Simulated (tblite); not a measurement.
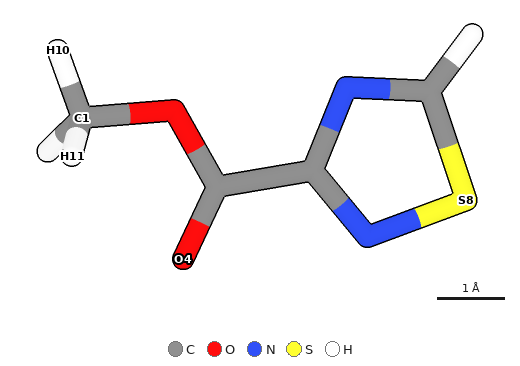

Figure 1. The input geometry (stick view, seen at a tilt; atoms are numbered from 1 in the order of the input). Bond lengths as drawn: C–C 1.49 Å, C–H 1.07 to 1.09 Å, C–N 1.29 to 1.35 Å, C–O 1.20 to 1.42 Å, C–S 1.74 Å and N–S 1.61 Å.

# Run report: C₄H₄N₂O₂S, molecular dynamics

C₄H₄N₂O₂S, SMILES COC(=O)c1ncsn1, computed with GFN2-xTB Langevin dynamics, gas phase (tblite 0.8.0).

**The input**
```
{"job": {"kind": "md", "xc": "GFN2-xTB", "basis": "xTB", "temperature": 200, "steps": 2000, "every": 50}, "charge": 0, "multiplicity": 1}
C     -2.579270     0.161591     0.226042
O     -1.173086     0.339116     0.323828
C     -0.430329    -0.589325    -0.277404
O     -0.873185    -1.533682    -0.875103
C      1.016120    -0.297846    -0.106790
N      1.443383     0.787809     0.577717
C      2.728474     0.814477     0.582295
S      3.405924    -0.533471    -0.280275
N      1.928350    -1.089470    -0.618054
H     -3.026219     0.994913     0.761389
H     -2.873929    -0.788606     0.676635
H     -2.889837     0.163784    -0.821014
H      3.319214     1.571198     1.055821
```

The first line tells a small driver script what to run in tblite; the rest is the geometry in Å.

Launch command:
```bash
OMP_NUM_THREADS=1 python <driver script> task.json out
```

**Output**
```
t/fs     T/K      E/eV
    0.0   166.7   -757.04146
   25.0   122.2   -756.88470
   50.0   143.7   -756.87372
   75.0   137.9   -756.90624
  100.0   178.6   -756.87615
  125.0   154.4   -756.77001
  150.0   147.6   -756.83779
  175.0   152.4   -756.81669
  200.0   179.7   -756.75965
  225.0   237.9   -756.80328
  250.0   218.5   -756.68506
  275.0   283.3   -756.74966
  300.0   222.1   -756.52580
  325.0   271.8   -756.70774
  350.0   244.3   -756.69097
  375.0   279.7   -756.78804
  400.0   252.9   -756.81939
  425.0   255.4   -756.80351
  450.0   244.9   -756.75560
  475.0   270.4   -756.83503
  500.0   270.6   -756.82636
  525.0   208.2   -756.67228
  550.0   158.1   -756.56977
  575.0   145.9   -756.60086
  600.0   200.8   -756.75143
  625.0   216.3   -756.83120
  650.0   206.0   -756.81304
  675.0   142.1   -756.77644
  700.0   142.9   -756.80725
  725.0   151.9   -756.79857
  750.0   116.6   -756.84882
  775.0   111.2   -756.84878
  800.0   154.0   -756.83523
  825.0   171.1   -756.86664
  850.0   150.1   -756.83393
  875.0   164.7   -756.88432
  900.0   158.4   -756.82408
  925.0   202.2   -756.76622
  950.0   139.3   -756.66803
  975.0   172.6   -756.71382
 1000.0   241.5   -756.74044
```

**Trajectory as extended XYZ (Å, eV, eV/Å), 8 of the 41 frames kept, from step=0 to step=40**
```
13
Properties=species:S:1:pos:R:3:forces:R:3 step=0 time_fs=0.0 energy=-757.04146 temperature=166.7
C    -2.5793    0.1616    0.2260    0.0024   0.0016   0.0019
O    -1.1731    0.3391    0.3238    0.0007   0.0003  -0.0009
C    -0.4303   -0.5893   -0.2774   -0.0019  -0.0037   0.0033
O    -0.8732   -1.5337   -0.8751    0.0005  -0.0005  -0.0023
C     1.0161   -0.2978   -0.1068   -0.0031   0.0008  -0.0008
N     1.4434    0.7878    0.5777    0.0020  -0.0039   0.0002
C     2.7285    0.8145    0.5823    0.0041   0.0001  -0.0056
S     3.4059   -0.5335   -0.2803   -0.0034   0.0055   0.0066
N     1.9284   -1.0895   -0.6181   -0.0001   0.0021  -0.0007
H    -3.0262    0.9949    0.7614   -0.0012   0.0013  -0.0017
H    -2.8739   -0.7886    0.6766    0.0005   0.0007  -0.0048
H    -2.8898    0.1638   -0.8210   -0.0011  -0.0020   0.0049
H     3.3192    1.5712    1.0558    0.0006  -0.0024  -0.0001
13
Properties=species:S:1:pos:R:3:forces:R:3 step=6 time_fs=150.0 energy=-756.83779 temperature=147.6
C    -2.4940    0.3662    0.6092   -0.5812   0.1682   1.1229
O    -1.0953    0.4635    0.3800   -1.3449   0.0053   0.5897
C    -0.5801   -0.5624   -0.2415    1.4187  -0.6071  -0.7415
O    -1.1290   -1.5031   -0.7549   -0.1445   0.2842   0.2978
C     0.9071   -0.3538   -0.2097   -0.3846   0.1209   0.1498
N     1.3401    0.7686    0.4064    1.9352  -0.0332  -0.3557
C     2.6548    0.7801    0.3863   -1.3892  -0.7587  -0.0550
S     3.2674   -0.7016   -0.3317    0.5232   0.7684   0.0500
N     1.7937   -1.2025   -0.6661   -0.5998  -0.2611   0.1030
H    -2.7535    0.6249    1.6685    0.5964  -0.3105  -0.6293
H    -2.8733   -0.6344    0.3833    0.1766   0.0459  -0.0164
H    -3.0132    1.0875    0.0133   -0.2466   0.4426  -0.6277
H     3.2813    1.5459    0.7768    0.0407   0.1351   0.1124
13
Properties=species:S:1:pos:R:3:forces:R:3 step=11 time_fs=275.0 energy=-756.74966 temperature=283.3
C    -2.7506    0.4782    0.5289    0.3022  -0.2416   1.4655
O    -1.2961    0.5346    0.4716   -1.6387   0.2598   0.2713
C    -0.7429   -0.5724    0.0157    0.8992   0.1107   0.1244
O    -1.3356   -1.5623   -0.3152    0.3008  -0.0509  -0.0623
C     0.7608   -0.4079   -0.0248   -0.0471  -1.0871  -0.2121
N     1.4855    0.5907    0.5449   -0.9822  -0.1222  -0.0163
C     2.7217    0.4343    0.3353    0.6641  -0.6996  -0.9887
S     3.0169   -1.0412   -0.6955   -0.3144   0.8145   0.9989
N     1.4378   -1.3597   -0.6472   -0.1287   0.6771  -0.0897
H    -3.1678    0.8880    1.4563    0.7557   0.5027   0.0832
H    -3.1046   -0.5447    0.5944    0.2323  -0.4253  -0.6158
H    -3.1958    1.0096   -0.2698   -0.1615   0.3659  -1.0072
H     3.4813    1.1248    0.6293    0.1182  -0.1040   0.0489
13
Properties=species:S:1:pos:R:3:forces:R:3 step=17 time_fs=425.0 energy=-756.80351 temperature=255.4
C    -2.6615    0.7232    0.8196   -0.0649   0.0624   0.1192
O    -1.2844    0.4493    0.6185   -0.5089   1.2040   0.1466
C    -0.9120   -0.7842    0.4360    0.1853  -0.2918  -0.4540
O    -1.5990   -1.7606    0.4997   -0.3827  -0.4767   0.1115
C     0.5129   -0.7615    0.0589   -0.0802   1.4052   0.9158
N     1.2649    0.3392    0.3456    0.9591   0.0899   0.1269
C     2.5101    0.1493    0.0443   -1.8695  -1.5366  -0.4637
S     2.6692   -1.4843   -0.7003   -0.1047   0.6405   0.3585
N     1.0745   -1.7650   -0.4769    1.5984  -1.3931  -0.9152
H    -2.6978    1.6579    1.3923   -0.1772  -0.5447   0.2054
H    -3.1679   -0.1578    1.2290    0.1182   0.3286   0.4530
H    -3.1352    0.9074   -0.1313   -0.1081   0.1532  -0.6048
H     3.3025    0.8199    0.2086    0.4351   0.3592   0.0009
13
Properties=species:S:1:pos:R:3:forces:R:3 step=23 time_fs=575.0 energy=-756.60086 temperature=145.9
C    -2.7656    0.6745    0.9671    2.7169   0.5541   0.2401
O    -1.3767    0.4590    0.4644   -1.2115  -2.0286   0.7545
C    -0.9701   -0.8618    0.5284   -0.4507   1.5794  -0.2309
O    -1.6221   -1.7635    0.9723    0.1234   0.1002  -0.1266
C     0.4196   -0.9112    0.0376    0.4439   0.2609  -0.1478
N     1.0855    0.2563   -0.0932    1.4886   0.0542  -0.1436
C     2.3567    0.0056   -0.3121   -0.6512   0.9990  -0.2911
S     2.6807   -1.6702   -0.3590   -0.4422  -0.4943  -0.4030
N     1.0988   -2.0103   -0.1662    0.2937  -0.4509   0.6133
H    -2.6184    1.2883    1.8584   -0.2078   0.6662  -0.3318
H    -3.1491   -0.2249    1.3884   -0.5660  -0.9261  -0.5542
H    -3.2159    1.1516    0.1212   -0.7709   0.0748   0.1028
H     3.1344    0.7316   -0.5901   -0.7663  -0.3890   0.5185
13
Properties=species:S:1:pos:R:3:forces:R:3 step=29 time_fs=725.0 energy=-756.79857 temperature=151.9
C    -2.9148    0.7139    0.9735    0.9040   0.9010  -0.6477
O    -1.6612    0.4606    0.2821   -0.6835   0.5424   0.6749
C    -1.0365   -0.6546    0.6195   -1.2000  -1.4002   0.5784
O    -1.4950   -1.5535    1.3183    0.5328   1.4699  -0.7484
C     0.2733   -0.7369   -0.0093    2.0672  -1.1877   0.1041
N     0.8743    0.2393   -0.7374    0.9556  -1.1093  -0.0451
C     2.0890   -0.1610   -1.0504   -1.0505   0.4992   0.7910
S     2.4919   -1.6922   -0.3740   -0.7904  -0.1103   0.1573
N     1.0077   -1.8388    0.2812   -0.2332   1.4333  -0.7118
H    -2.8633    0.2425    1.9342   -0.2632  -0.4167   0.4232
H    -3.7051    0.3639    0.3382   -0.4964  -0.3856  -0.0533
H    -3.0346    1.8061    1.1010    0.3123  -0.4473  -0.1536
H     2.8438    0.4403   -1.4990   -0.0547   0.2114  -0.3690
13
Properties=species:S:1:pos:R:3:forces:R:3 step=34 time_fs=850.0 energy=-756.83393 temperature=150.1
C    -2.9282    0.8212    0.8601   -0.3109  -0.5099   0.6573
O    -1.5958    0.4605    0.4713   -0.8953   0.7120   0.4929
C    -1.1268   -0.7299    0.8192    0.6513   1.3828  -1.7491
O    -1.6817   -1.5501    1.4525   -0.7660  -1.3679   1.2355
C     0.1821   -0.8419    0.1258    0.2610   0.1561   0.0592
N     0.5693   -0.0165   -0.8798    0.4058  -0.0246  -0.0996
C     1.7686   -0.3111   -1.2401    0.1027  -0.2830   0.2992
S     2.4090   -1.6745   -0.2967    0.1450   0.7333  -0.5809
N     1.0489   -1.7148    0.5303   -0.0389  -1.0499   0.7011
H    -3.3773    0.1043    1.6220    0.7549   0.7755  -0.8136
H    -3.5272    0.8034   -0.0366   -0.3308  -0.1670  -0.3439
H    -2.9509    1.8531    1.2260    0.3063  -0.2878   0.1713
H     2.3816    0.2032   -1.9562   -0.2852  -0.0694  -0.0294
13
Properties=species:S:1:pos:R:3:forces:R:3 step=40 time_fs=1000.0 energy=-756.74044 temperature=241.5
C    -3.1106    0.5514    0.9915    0.1363   2.0914  -1.8434
O    -1.8031    0.2788    0.4151   -0.7961   1.3443   0.6239
C    -1.2591   -0.8411    0.7883    1.3779  -1.0171  -0.6849
O    -1.7900   -1.6727    1.4623   -0.0239  -0.5103   0.5186
C     0.1447   -1.0253    0.1825   -0.1579   0.1673   1.0314
N     0.5826   -0.2560   -0.8295   -1.2102   0.6304  -0.5942
C     1.7881   -0.5107   -1.1213    0.9636  -0.7303   0.4384
S     2.4619   -1.7105   -0.0529   -0.5845  -0.2522   0.4640
N     1.0299   -1.8308    0.7356   -0.0103   0.1038  -0.3829
H    -3.5956   -0.3441    1.2181   -0.7048  -1.4317   0.3586
H    -3.6485    1.0929    0.1574    0.3781  -0.5601   0.7710
H    -3.1492    1.2267    1.8618    0.7274  -0.3345  -0.2572
H     2.4309   -0.1390   -1.8743   -0.0955   0.4989  -0.4432
```

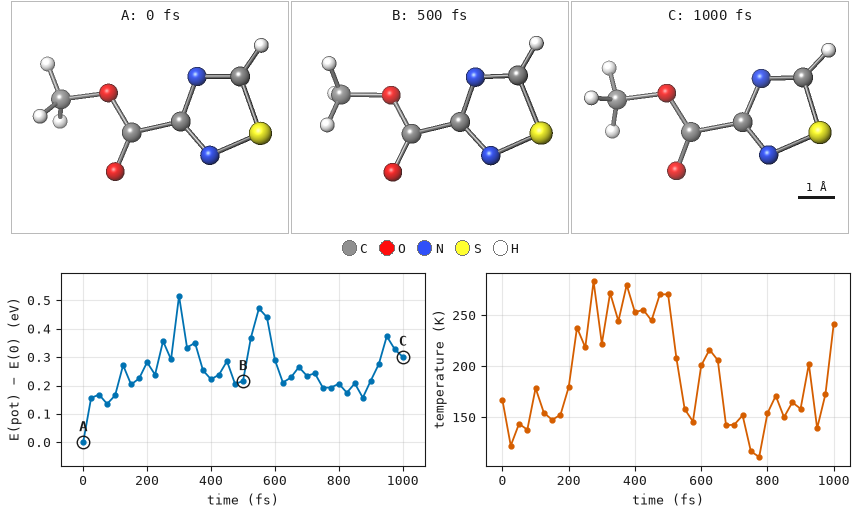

Figure 2. Frames of the molecular dynamics (ball-and-stick, seen at a tilt) above the curves, on which the letters mark them. The trajectory kept here has 41 frames over 1000 fs. The temperature starts at 167 K, ranges from 111 to 283 K and averages 173 K over the second half. The potential energy ends 0.301 eV above its first value. After an unweighted best fit of the last frame on the first, the root-mean-square displacement is 0.95 Å, and H12 has moved furthest (2.03 Å).

**Key numbers**

- outcome: finished
- mean temperature over the second half: 173 K
- trajectory: 41 frames kept, 1000 fs
- hardware: 1 CPU thread, shared host
- wall time: 12 s
- peak memory: 0.18 GiB

Hardware used: one thread of Intel Xeon Platinum 8488C. The machine was shared with other jobs.
